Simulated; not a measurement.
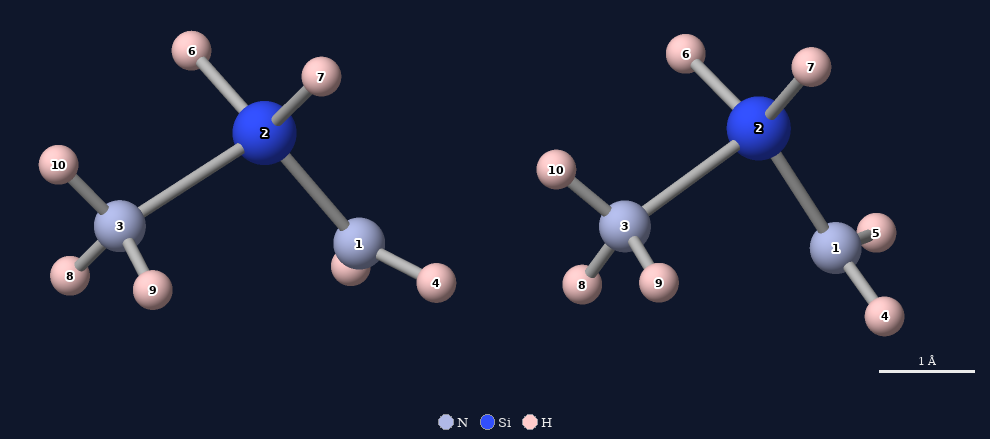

Two geometries of SiN$_{2}$H$_{7}$ (charge +1), drawn at one scale. One is the start of a relaxation, the other its converged end. A ball-and-stick model, seen from a free direction.

Level of theory: RKS r2SCAN/6-31G. Settings: no spin polarisation; force threshold 0.015 eV/Å; at most 40 steps.

> Which of the two is the end point?

The left one is the relaxed one. The run was meant to prepare an end point of a later path (torsion) calculation, from a guessed geometry; whether the relaxed structure still is that end point isn't judged here. Over 8 accepted moves (9 points after the start) the energy falls by 6.10 kcal/mol. Largest force component: 1.3 eV/Å at the start, 0.013 eV/Å at the end. The line search rejected the trial step at point 4 of the run, counted from 0. The atom that moves furthest after the best rigid fit is H4 (0.61 Å). Largest moves by element: H 0.61 Å, N 0.20 Å, Si 0.05 Å. Near-neighbour distances that change, for instance: Si2–N3 1.946 → 1.997 Å, Si2–H6 1.448 → 1.485 Å, N1–Si2 1.697 → 1.720 Å, N3–H10 1.020 → 1.027 Å. Bond angles that change, for instance: N1–Si2–N3 99.2° → 107.5°, N1–Si2–H7 121.9° → 114.2°, H4–N1–H5 109.2° → 113.2°.

Limits of the set-up: the basis has no polarisation functions, which atoms past neon need.

Timing: the r2SCAN/6-31G relaxation behind this (10 atoms in its input) took 25 s on one thread of Arm Neoverse V2, with a peak memory of 0.11 GiB. Launch command: `dft run input.yaml --threads 1 --pin off --max-ram 2048MiB --backend cpu --events-out ev --progress --plain --runs-dir out`. The host was shared with other jobs. The program was a development build.
